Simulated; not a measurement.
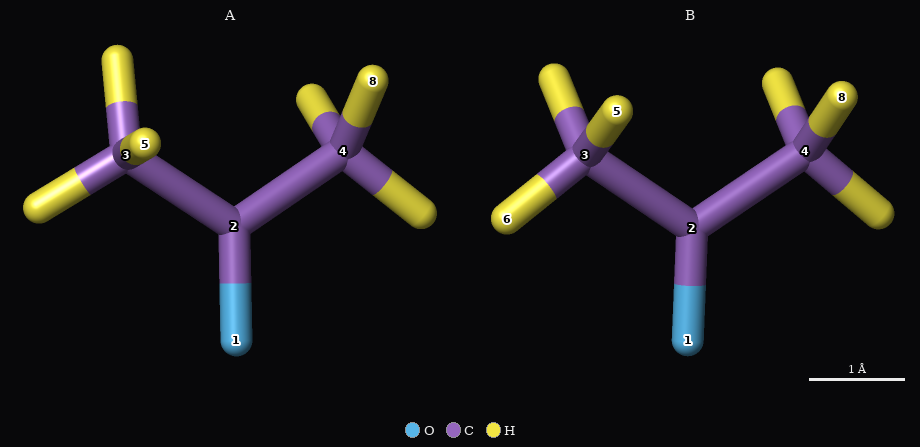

Two geometries of C$_{3}$H$_{6}$O, drawn at one scale. One is the start of a relaxation, the other its converged end. Style: stick. Shown at a tilt.

Level of theory: RKS PBE0-D4/def2-TZVP. Settings: force threshold 0.005 eV/Å; at most 200 steps.

Which geometry has the lower energy?

Structure B is the relaxed one. The largest moves after the best rigid fit, 0.40 Å, are those of H atoms. Largest moves by element: H 0.40 Å, O 0.18 Å, C 0.06 Å. Near-neighbour distances that change, for instance: C–C 1.493 → 1.506 Å, C–O 1.219 → 1.206 Å. Bond angles that change, for instance: C–C–H 107.6° → 109.8°. Among other motions, groups turn about C–C by about 25°. After 14 accepted moves (17 points after the start) the energy has fallen by 2.60 kJ/mol. The largest force component goes from 1.1 to 0.0041 eV/Å. The line search rejected the trial steps at points 4, 8, 15 of the run, counted from 0. The forces were under the threshold at step 6 (counted from 0), but the run went on from there.

Cost: the PBE0-D4/def2-TZVP relaxation behind this (10 atoms in its input) needed 19 s of wall time on one NVIDIA H100 GPU, with 4 threads of AMD EPYC 7R13. The host and GPU were shared with other jobs. The program was a development build.
